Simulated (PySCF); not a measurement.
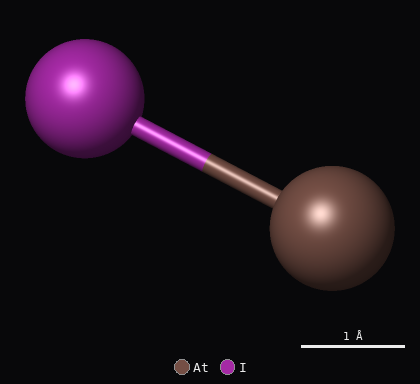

A diatomic species, drawn at its CCSD(T)/def2-TZVPP bond length. Charge 0, singlet. Program: PySCF 2.14.0; At def2-TZVPP with ECP60, I def2-TZVPP with ECP28; scalar-relativistic core potentials.

Give the equilibrium distance, the harmonic wavenumber and the dissociation energy to ground-configuration atoms with B3LYP/def2-TZVPP; CCSD(T)/def2-TZVPP; HF/def2-TZVPP; PBE/def2-TZVPP; r2SCAN0/def2-TZVPP.

The species is AtI.

| level | r_e (Å) | ω_e (cm⁻¹) | D_e (eV) |
| --- | --- | --- | --- |
| B3LYP/def2-TZVPP | 2.787 | 183 | 1.80 |
| CCSD(T)/def2-TZVPP | 2.771 | 186 | 1.76 |
| HF/def2-TZVPP | 2.755 | 202 | 0.54 |
| PBE/def2-TZVPP | 2.778 | 183 | 2.13 |
| r2SCAN0/def2-TZVPP | 2.740 | 198 | 1.77 |
